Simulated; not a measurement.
# Ca3TlN (Pm-3m): from the cell to its phonons

Aim: the vibrations of Ca3TlN (Pm-3m), their spectra, and whether the structure is stable.

Calculated with an electronic-structure code; DFT PBEsol, scalar-relativistic, plane waves, PAW; PAW set soft_1.

### Step 1. Starting point

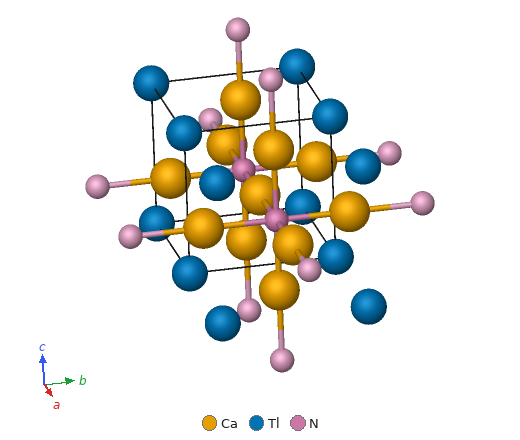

The starting structure, seen slightly off an axis (calcium orange, thallium blue, nitrogen pink). 2×1×1 cells are drawn. Some periodic images of atoms are drawn too.

### Step 2. Relaxation

Harmonic phonons are second derivatives at a point where the forces vanish, and they are wanted at zero stress, so atoms and cell are relaxed first.

input.yaml

```yaml
crystal:
  lattice:
    - [4.953824, 0.0, 0.0]
    - [0.0, 4.953824, 0.0]
    - [0.0, 0.0, 4.953824]
  atoms:
    - { symbol: Ca, position: [0.5, 0.5, 0.0] }
    - { symbol: Ca, position: [0.5, 0.0, 0.5] }
    - { symbol: Ca, position: [0.0, 0.5, 0.5] }
    - { symbol: Tl, position: [0.0, 0.0, 0.0] }
    - { symbol: "N", position: [0.5, 0.5, 0.5] }
kpoints:
  mp_grid: { grid: [8, 8, 8] }
hamiltonian:
  xc: pbesol
  pseudopotentials: { kind: paw, paw: { folder: soft_1 }, xc_functional: pbe }
scf:
  occupations: { method: gaussian, width: 0.1 }
output:
  forces: true
  stress: true
  eigenvalues: true
relax:
  adjacent_minimum: "off"
  f_tol: 0.005
  max_steps: 80
  cell: { stress_tol: 0.05 }
```

On the command line:

```
> dft run input.yaml --threads 4 --pin off --max-ram 10240MiB --backend cpu --events-out ev --progress --plain --runs-dir out
```

Numbers of over 12 decimals in the logs are rounded to 6 here.

Output:

```text
Engine: dft, aarch64-unknown-linux-gnu
Pseudopotentials: kind: paw
Pseudopotential: Ca, paw, valence charge 10, recommended cutoff 420 eV (normal), soft_1/Ca.paw
Pseudopotential: Tl, paw, valence charge 13, recommended cutoff 420 eV (normal), soft_1/Tl.paw
Pseudopotential: N, paw, valence charge 5, recommended cutoff 420 eV (normal), soft_1/N.paw
Functional definition: PBEsol
  exchange = pbesol_x
  correlation = pbesol_c
Crystal: 5 atoms, lattice volume = 121.569 Å³
Basis set: ecut = 420 eV, 2373 PW (Γ), exchange–correlation on 72×72×72 points (8 copies of the dense FFT grid, shifted against one another)
Bands: 29, of which v1, the nominal top of the filled ones, is band 24 counted from 1 (23 counted from 0)
Symmetry: 48 space group operations
Space group: Pm-3m (ITA 221), of the structure as read, at distance tolerance 5.0e-5 Å
k-points: 35 of 512
Non-local potential: Ca, projectors of the file, l = 0: 3, l = 1: 2, l = 2: 2
Non-local potential: Tl, projectors of the file, l = 0: 2, l = 1: 2, l = 2: 2, l = 3: 1
Non-local potential: N, projectors of the file, l = 0: 2, l = 1: 2, l = 2: 1
PAW form: soft (Blöchl's): semilocal exchange-correlation on the pseudo side does not see the compensation charge
PAW frozen core: Ca, regenerated for the run's functional, and the local potential with it (the file was generated under x = pbe(κ = 0.804, μ = 0.219515), c = pbe(β = 0.066725))
PAW frozen core: Tl, regenerated for the run's functional, and the local potential with it (the file was generated under x = pbe(κ = 0.804, μ = 0.219515), c = pbe(β = 0.066725))
PAW frozen core: N, regenerated for the run's functional, and the local potential with it (the file was generated under x = pbe(κ = 0.804, μ = 0.219515), c = pbe(β = 0.066725))
PAW one-centre angular grid: Ca, 110 points (default); XC on 64 Gauss nodes
PAW one-centre angular grid: Tl, 590 points (default); XC on 64 Gauss nodes
PAW one-centre angular grid: N, 110 points (default); XC on 64 Gauss nodes
Initial density: superposition of atomic densities (chi_scale 0.1, normalization cell, long waves kept (reshape's long-wave potential 0.00 eV rms))
Initial wavefunctions: pseudopotential atomic-orbital guess
Functional: x = pbesol(κ = 0.804, μ = 0.123457), c = pbesol(β = 0.046)
SCF iter   1: F=—  HF=-17061.684943 eV  |F-HF|=—  |Δ(HF+E_count)|=         —  Δρ=3.88e-2  dr2=2.51e0  ethr=3.10e-3  ⟨swp⟩=8.0  Hψ=4851  notcnv=0
preconditioner: auto → Kerker (q_TF=auto, 2.337 Å⁻¹)  [metal: Δε(μ)=0.095 eV  Ē_g=7.799 eV  σ=0.100 eV  W_gap=0.42  n_scr=26 (ndim 8)  ℏωp=16.5 eV  f_vac=0.000  D(μ)=4.32/eV (n_scr^D=26)]
SCF iter   2: F=—  HF=-17061.093236 eV  |F-HF|=—  |Δ(HF+E_count)|=   5.92e-1  Δρ=1.69e-2  dr2=8.46e-1  ethr=3.10e-3  ⟨swp⟩=2.3  Hψ=1865  notcnv=0  defer=5
SCF iter   3: F=—  HF=-17060.927364 eV  |F-HF|=—  |Δ(HF+E_count)|=   1.66e-1  Δρ=1.12e-2  dr2=1.98e-1  ethr=1.76e-3  ⟨swp⟩=2.7  Hψ=1456  notcnv=0  defer=5
SCF iter   4: F=—  HF=-17060.876829 eV  |F-HF|=—  |Δ(HF+E_count)|=   5.05e-2  Δρ=3.38e-3  dr2=4.54e-2  ethr=4.13e-4  ⟨swp⟩=2.3  Hψ=1873  notcnv=0  defer=6
SCF iter   5: F=—  HF=-17060.865430 eV  |F-HF|=—  |Δ(HF+E_count)|=   1.14e-2  Δρ=1.28e-3  dr2=2.81e-3  ethr=9.46e-5  ⟨swp⟩=2.0  Hψ=1187  notcnv=0  defer=6
SCF iter   6: F=—  HF=-17060.865317 eV  |F-HF|=—  |Δ(HF+E_count)|=   1.13e-4  Δρ=3.75e-4  dr2=4.08e-4  ethr=5.85e-6  ⟨swp⟩=2.1  Hψ=1523  notcnv=0  defer=6
SCF iter   7: F=—  HF=-17060.865265 eV  |F-HF|=—  |Δ(HF+E_count)|=   5.25e-5  Δρ=1.07e-4  dr2=1.82e-5  ethr=8.50e-7  ⟨swp⟩=2.0  Hψ=1207  notcnv=0  defer=6
SCF iter   8: F=—  HF=-17060.865384 eV  |F-HF|=—  |Δ(HF+E_count)|=   1.19e-4  Δρ=1.79e-5  dr2=5.02e-7  ethr=3.78e-8  ⟨swp⟩=2.0  Hψ=1423  notcnv=0  defer=6
SCF iter   9: F=-17060.865384 eV  HF=-17060.865384 eV  |F-HF|=3.98e-9  |Δ(HF+E_count)|=   7.29e-8  Δρ=4.01e-6  dr2=2.49e-8  ethr=2.08e-10  ⟨swp⟩=7.3  Hψ=4951  notcnv=0
SCF 1 converged in 9 iterations: F = -17060.865384 eV  dr2 = 2.49e-8
  greatest PAW one-centre occupation: 0.995 electrons in one spin orbital (limit 2), on the Ca atom at site 2 (counted from 0), in its partial waves of l = 0
relax step   1: F+E_penalty+E_count = -17060.86538361 eV  Δ(F+E_penalty+E_count) = +0.000e0 eV  max|allowed force component| = 2.335e-29 eV/Å  Δτ_max = 0.0000 Å  P = -2.268 GPa  Ω = 121.569 Å³  (9 SCF iters, dr2 threshold 1.00e-7 eV, accepted)
Crystal: 5 atoms, lattice volume = 114.104 Å³
Basis set: ecut = 420 eV, 2205 PW (Γ), exchange–correlation on 72×72×72 points (8 copies of the dense FFT grid, shifted against one another)
Initial density: handed on by an earlier stage of this run
Initial wavefunctions: those handed on with the density
iter 1 solved again at ethr=1.36e-4 eV; its pass at ethr=3.10e-3 eV (dr2=6.52e-2 eV) is discarded
SCF iter   1: F=—  HF=-17060.920545 eV  |F-HF|=—  |Δ(HF+E_count)|=         —  Δρ=5.08e-3  dr2=6.64e-2  ethr=1.36e-4  ⟨swp⟩=1.0  Hψ=5329  notcnv=0
preconditioner: auto → Kerker (q_TF=auto, 2.362 Å⁻¹)  [metal: Δε(μ)=0.081 eV  Ē_g=15.211 eV  σ=0.100 eV  W_gap=0.37  n_scr=26 (ndim 8)  ℏωp=22.5 eV  f_vac=0.000  D(μ)=4.23/eV (n_scr^D=26)]
SCF iter   2: F=—  HF=-17060.909070 eV  |F-HF|=—  |Δ(HF+E_count)|=   1.15e-2  Δρ=2.14e-3  dr2=1.17e-2  ethr=1.36e-4  ⟨swp⟩=2.0  Hψ=1414  notcnv=0
SCF iter   3: F=—  HF=-17060.906563 eV  |F-HF|=—  |Δ(HF+E_count)|=   2.51e-3  Δρ=1.13e-3  dr2=5.92e-3  ethr=2.44e-5  ⟨swp⟩=2.0  Hψ=1187  notcnv=0
SCF iter   4: F=—  HF=-17060.904630 eV  |F-HF|=—  |Δ(HF+E_count)|=   1.93e-3  Δρ=3.22e-4  dr2=3.35e-4  ethr=1.23e-5  ⟨swp⟩=2.0  Hψ=1231  notcnv=0
SCF iter   5: F=—  HF=-17060.904616 eV  |F-HF|=—  |Δ(HF+E_count)|=   1.42e-5  Δρ=1.32e-4  dr2=3.59e-5  ethr=6.98e-7  ⟨swp⟩=2.0  Hψ=1423  notcnv=0
SCF iter   6: F=—  HF=-17060.904611 eV  |F-HF|=—  |Δ(HF+E_count)|=   4.51e-6  Δρ=2.97e-5  dr2=9.62e-7  ethr=7.48e-8  ⟨swp⟩=3.0  Hψ=1772  notcnv=0
SCF iter   7: F=-17060.904611 eV  HF=-17060.904611 eV  |F-HF|=4.66e-9  |Δ(HF+E_count)|=   1.88e-8  Δρ=6.94e-6  dr2=6.30e-8  ethr=1.04e-9  ⟨swp⟩=6.3  Hψ=4038  notcnv=0
SCF 2 converged in 7 iterations: F = -17060.904611 eV  dr2 = 6.30e-8
relax step   2: F+E_penalty+E_count = -17060.90461133 eV  Δ(F+E_penalty+E_count) = -3.923e-2 eV  max|allowed force component| = 6.889e-30 eV/Å  Δτ_max = 0.0000 Å  P = +0.856 GPa  Ω = 114.104 Å³  energy of the carried Pulay correction = +2.258e-3 eV  (7 SCF iters, dr2 threshold 5.00e-7 eV, accepted)
Crystal: 5 atoms, lattice volume = 116.056 Å³
Basis set: ecut = 420 eV, 2301 PW (Γ), exchange–correlation on 72×72×72 points (8 copies of the dense FFT grid, shifted against one another)
iter 1 solved again at ethr=1.22e-5 eV; its pass at ethr=3.10e-3 eV (dr2=5.85e-3 eV) is discarded
SCF iter   1: F=—  HF=-17060.909988 eV  |F-HF|=—  |Δ(HF+E_count)|=         —  Δρ=1.51e-3  dr2=5.96e-3  ethr=1.22e-5  ⟨swp⟩=1.0  Hψ=5247  notcnv=0
preconditioner: auto → Resta (q_TF=auto, 2.355 Å⁻¹)  ε∞=3.1  [insulator: Δε(μ)=0.122 eV  Ē_g=15.244 eV  σ=0.100 eV  W_gap=0.53  n_scr=26 (ndim 8)  ℏωp=22.3 eV  f_vac=0.000  D(μ)=4.16/eV (n_scr^D=26)  ε∞_Penn≈3.1]
SCF iter   2: F=—  HF=-17060.909031 eV  |F-HF|=—  |Δ(HF+E_count)|=   9.56e-4  Δρ=1.17e-3  dr2=1.87e-3  ethr=1.22e-5  ⟨swp⟩=2.0  Hψ=1436  notcnv=0
SCF iter   3: F=—  HF=-17060.908699 eV  |F-HF|=—  |Δ(HF+E_count)|=   3.33e-4  Δρ=2.45e-4  dr2=1.94e-4  ethr=3.90e-6  ⟨swp⟩=2.0  Hψ=1415  notcnv=0
SCF iter   4: F=—  HF=-17060.908743 eV  |F-HF|=—  |Δ(HF+E_count)|=   4.47e-5  Δρ=8.28e-5  dr2=1.31e-5  ethr=4.03e-7  ⟨swp⟩=2.0  Hψ=1229  notcnv=0
SCF iter   5: F=-17060.908741 eV  HF=-17060.908741 eV  |F-HF|=7.54e-8  |Δ(HF+E_count)|=   2.44e-6  Δρ=1.71e-5  dr2=3.24e-7  ethr=1.04e-9  ⟨swp⟩=4.3  Hψ=4860  notcnv=0
SCF 3 converged in 5 iterations: F = -17060.908741 eV  dr2 = 3.24e-7
  greatest PAW one-centre occupation: 0.995 electrons in one spin orbital (limit 2), on the Ca atom at site 1 (counted from 0), in its partial waves of l = 0
relax step   3: F+E_penalty+E_count = -17060.90874106 eV  Δ(F+E_penalty+E_count) = -4.130e-3 eV  max|allowed force component| = 4.142e-30 eV/Å  Δτ_max = 0.0000 Å  P = -0.065 GPa  Ω = 116.056 Å³  energy of the carried Pulay correction = +1.654e-3 eV  (5 SCF iters, dr2 threshold 5.00e-7 eV, accepted)
[...]
relax step   4: F+E_penalty+E_count = -17060.90881389 eV  Δ(F+E_penalty+E_count) = -7.282e-5 eV  max|allowed force component| = 3.860e-29 eV/Å  Δτ_max = 0.0000 Å  P = -0.002 GPa  Ω = 115.916 Å³  energy of the carried Pulay correction = +1.697e-3 eV  (5 SCF iters, dr2 threshold 1.07e-8 eV, accepted)
Initial wavefunctions: pseudopotential atomic-orbital guess (no wavefunctions were taken with the density)
iter 1 solved again at ethr=4.34e-7 eV; its pass at ethr=3.10e-3 eV (dr2=2.08e-4 eV) is discarded
SCF iter   1: F=—  HF=-17060.907395 eV  |F-HF|=—  |Δ(HF+E_count)|=         —  Δρ=7.36e-5  dr2=1.01e-6  ethr=4.34e-7  ⟨swp⟩=3.0  Hψ=7162  notcnv=0
preconditioner: auto → Resta (q_TF=auto, 2.355 Å⁻¹)  ε∞=3.2  [insulator: Δε(μ)=0.116 eV  Ē_g=15.236 eV  σ=0.100 eV  W_gap=0.50  n_scr=26 (ndim 8)  ℏωp=22.4 eV  f_vac=0.000  D(μ)=4.19/eV (n_scr^D=26)  ε∞_Penn≈3.2]
SCF iter   2: F=—  HF=-17060.907499 eV  |F-HF|=—  |Δ(HF+E_count)|=   1.05e-4  Δρ=3.89e-5  dr2=6.54e-7  ethr=2.11e-9  ⟨swp⟩=2.0  Hψ=1621  notcnv=0
SCF iter   3: F=—  HF=-17060.907500 eV  |F-HF|=—  |Δ(HF+E_count)|=   3.69e-7  Δρ=2.09e-5  dr2=1.60e-7  ethr=1.36e-9  ⟨swp⟩=2.0  Hψ=1417  notcnv=0
SCF iter   4: F=—  HF=-17060.907500 eV  |F-HF|=—  |Δ(HF+E_count)|=   1.29e-7  Δρ=1.48e-6  dr2=9.61e-10  ethr=3.34e-10  ⟨swp⟩=2.0  Hψ=1420  notcnv=0
SCF iter   5: F=-17060.907500 eV  HF=-17060.907500 eV  |F-HF|=0.00e0  |Δ(HF+E_count)|=  7.57e-10  Δρ=3.10e-7  dr2=4.42e-11  ethr=1.00e-12  ⟨swp⟩=3.4  Hψ=4376  notcnv=0
SCF 5 converged in 5 iterations: F = -17060.907500 eV  dr2 = 4.42e-11
relax step   5: F+E_penalty+E_count = -17060.90749999 eV  Δ(F+E_penalty+E_count) = +1.314e-3 eV  max|allowed force component| = 2.987e-29 eV/Å  Δτ_max = 0.0000 Å  P = -0.024 GPa  Ω = 115.916 Å³  stress off target by 2.36e-2 GPa  SCF on the basis re-selected at this cell (its energy is not comparable with the rows above)  (5 SCF iters)
basis re-selected at this cell: Δ(F+E_penalty+E_count) = +1.314e-3 eV, ΔP = -0.022 GPa vs the last step (what re-selecting the basis moved, of the pressure what is left beyond the Pulay correction that the steps carried, after the strain that the cell walked since its last selection, with what the two solves' SCF thresholds leave and, on support functions, any second-order correction that the steps lacked; it is no m [...]
SCF converged after 5 iterations
Free energy (F): -17060.907500 eV
Harris-Foulkes:  -17060.907500 eV  (|F-HF|=0.00e0)
Internal energy: -17060.886569 eV  (E = F + TS)
E sigma→0 (E₀):  -17060.897035 eV
Entropy (-TS):   -0.020931 eV (-4.186 meV/atom)
Fermi energy:    8.500500 eV
--- Per-component energies (eV) ---
  E_band       = -378.138638
  E_kinetic    = 1158.271720
  E_local      = -3140.624189  (includes V_loc(G=0)·N_el)
  E_nonlocal   = 624.116381
  E_hartree    = 1065.755762
  E_xc         = -623.632937
  E_vxc        = -673.472648  (∫ρ·V_xc dr)
  E_paw        = -12692.022022  (= ΣΔE_a)
  E_vpaw       = -477.942189  (= ΣTr[D̂ρ^β])
  E_aug_tail   = 0.000756  (compensation charges beyond the density's cutoff)
  E_ewald      = -3453.174856
  E_core_change = 0.422815  (= ΣΔE_core)
  E_smearing   = -0.020931  (= −TS)
  E_closure    = -0.000000  (closes the sum)
  Σ components = -17060.907500   (vs F -17060.907500, Δ=0.00e0)
--- Forces (eV/Å), atoms counted from 1 ---
  atom   1  Ca    -0.00000000     0.00000000     0.00000000
  atom   2  Ca    -0.00000000     0.00000000    -0.00000000
  atom   3  Ca     0.00000000     0.00000000     0.00000000
  atom   4  Tl    -0.00000000     0.00000000    -0.00000000
  atom   5  N      0.00000000    -0.00000000    -0.00000000
  max |Σ_I F_I| component: 4.00e-29 eV/Å
--- Stress (GPa, compression-positive) ---
       -0.023580       0.000000      -0.000000
        0.000000      -0.023580      -0.000000
       -0.000000      -0.000000      -0.023580
  P = ⅓ Tr σ = -0.0236 GPa (-0.236 kbar)
--- Band table (eV; the first three rows and the last of 35) ---
  k-point 0: bands = [... 20 lower, 7.4245, 7.4245, 9.3994, 9.3994, 10.1493, 10.1493, 10.1493, 10.3096, ... 1 higher]
  k-point 1: bands = [... 20 lower, 7.4101, 7.4101, 8.7642, 9.5081, 9.6201, 9.6201, 10.2180, 10.3502, ... 1 higher]
  k-point 2: bands = [... 20 lower, 7.3767, 7.3767, 7.7184, 9.1593, 9.1593, 9.8133, 10.4599, 10.5806, ... 1 higher]
  k-point 34: bands = [... 20 lower, 5.8384, 5.8384, 7.8867, 7.8867, 7.8867, 10.9790, 10.9790, 10.9790, ... 1 higher]
--- Relaxed structure (4 steps of the walk, 4 accepted, 1 SCFs on fresh bases) ---
  F+E_penalty+E_count = -17060.90749999 eV   max|allowed force component| = 2.987e-29 eV/Å   (the final SCF, on the basis selected at the relaxed cell)
  cell:  # Å, volume = 115.9156 Å³
    - [4.875816, 0.0, 0]
    - [0, 4.875816, 0]
    - [0.0, 0, 4.875816]
  atoms:
    - { symbol: Ca, position: [0.500000, 0.500000, 0] }
    - { symbol: Ca, position: [0.500000, 0, 0.500000] }
    - { symbol: Ca, position: [0, 0.500000, 0.500000] }
    - { symbol: Tl, position: [0, 0, 0] }
    - { symbol: N, position: [0.500000, 0.500000, 0.500000] }
```

Elapsed: 10 s, on 4 threads of Arm Neoverse V1, shared host; peak memory 0.48 GiB.

Step by step:

| step | energy less that of the first step (eV) | largest force component (eV/Å) | pressure (GPa) | volume (Å³) |
| --- | --- | --- | --- | --- |
| 1 | 0.0000 | 0.0000 | -2.27 | 121.57 |
| 2 | -0.0392 | 0.0000 | 0.86 | 114.10 |
| 3 | -0.0434 | 0.0000 | -0.07 | 116.06 |
| 4 | -0.0434 | 0.0000 | 0.00 | 115.92 |
| 5* | -0.0421 | 0.0000 | -0.02 | 115.92 |

Relaxation steps marked * repeat the geometry before them on a plane-wave basis chosen anew for their cell, so energy and pressure can jump there.

The run keeps the 48 symmetry operations that it works with, so distortions that break them were not tested.

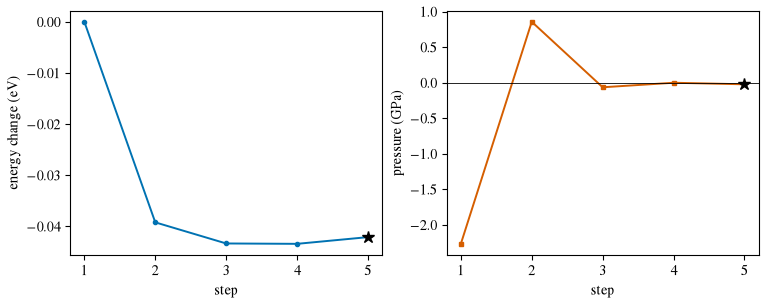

Energy and pressure along the relaxation. Stars mark steps on a basis chosen anew.

| conventional cell, symmetrised | before | after | change |
| --- | --- | --- | --- |
| a (Å) | 4.954 | 4.876 | -1.6 % |
| b (Å) | 4.954 | 4.876 | -1.6 % |
| c (Å) | 4.954 | 4.876 | -1.6 % |
| volume (Å³/atom) | 24.31 | 23.18 | -4.7 % |

The relaxed structure:

```xyz
5
Lattice="4.8758 0.0000 0.0000 0.0000 4.8758 0.0000 0.0000 0.0000 4.8758" Properties=species:S:1:pos:R:3 pbc="T T T"
Ca    2.4379    2.4379    0.0000
Ca    2.4379    0.0000    2.4379
Ca    0.0000    2.4379    2.4379
Tl    0.0000    0.0000    0.0000
N     2.4379    2.4379    2.4379
```

Numbers from this step:

| Property | Result |
| --- | --- |
| pressure | -0.02358 GPa |
| volume per atom | 23.18 Å³ |
| gap on the k-mesh | 0 eV |

In this step the volume went from 24.31 to 23.18 Å³/atom.

### Step 3. Tight relaxation

Phonons need a cell at rest on their own settings, so the relaxation is repeated with tight tolerances on forces and stress, using the mesh and the filling of the phonon run that follows.

input.yaml, the sections that differ from step 2:

```yaml
crystal:
  lattice:
    - [4.8758159181, 0.0, 0.0]
    - [0.0, 4.8758159181, 0.0]
    - [0.0, 0.0, 4.8758159181]
  atoms:
    - { symbol: Ca, position: [0.5, 0.5, 0.0] }
    - { symbol: Ca, position: [0.5, 0.0, 0.5] }
    - { symbol: Ca, position: [0.0, 0.5, 0.5] }
    - { symbol: Tl, position: [0.0, 0.0, 0.0] }
    - { symbol: "N", position: [0.5, 0.5, 0.5] }
scf:
  occupations: { method: methfessel_paxton, width: 0.2 }
relax:
  adjacent_minimum: "off"
  f_tol: 0.001
  max_steps: 60
  cell: { stress_tol: 0.01 }
# kpoints, hamiltonian, output: as in step 2
```

Output:

```text
[...]
Crystal: 5 atoms, lattice volume = 115.916 Å³
Basis set: ecut = 420 eV, 2301 PW (Γ), exchange–correlation on 72×72×72 points (8 copies of the dense FFT grid, shifted against one another)
Bands: 29, of which v1, the nominal top of the filled ones, is band 24 counted from 1 (23 counted from 0)
Symmetry: 48 space group operations
[...]
k-points: 35 of 512
[...]
--- Relaxed structure (2 steps of the walk, 2 accepted, 1 SCFs on fresh bases) ---
[...]
cell:  # Å, volume = 115.8389 Å³
    - [4.874740, 0, 0]
    - [0, 4.874740, 0.0]
    - [0, 0.0, 4.874740]
  atoms:
    - { symbol: Ca, position: [0.5, 0.5, 0] }
    - { symbol: Ca, position: [0.5, 0, 0.5] }
    - { symbol: Ca, position: [0, 0.5, 0.5] }
    - { symbol: Tl, position: [0, 0, 0] }
    - { symbol: N, position: [0.5, 0.5, 0.5] }
[key lines of the parts left out:]
SCF converged after 6 iterations
Free energy (F): -17060.899516 eV
Fermi energy:    8.491647 eV
P = ⅓ Tr σ = 0.0087 GPa (0.087 kbar)
```

It took 6.5 s on 4 threads; peak memory 0.47 GiB.

Little changed from the start: no atom moved by 0.005 Å and no cell edge by 0.1 %.

This step gave:

```
pressure        : 0.008727 GPa
volume per atom : 23.17 Å³
```

The forces vanish by symmetry and the pressure is 0.009 GPa, within the tolerances set. The cell now holds 23.17 Å³/atom.

(Part 1 of 3 ends here.)

[Logs are printed without paths, hosts, clocks, repeated set-up lines and the standing remarks that a program may print on its own settings, such as how far it seeks lower states.]

[Hosts, paths, dates, database ids (printed as entryN), source tags and the programs' standing remarks are cut or masked in the printed files.]
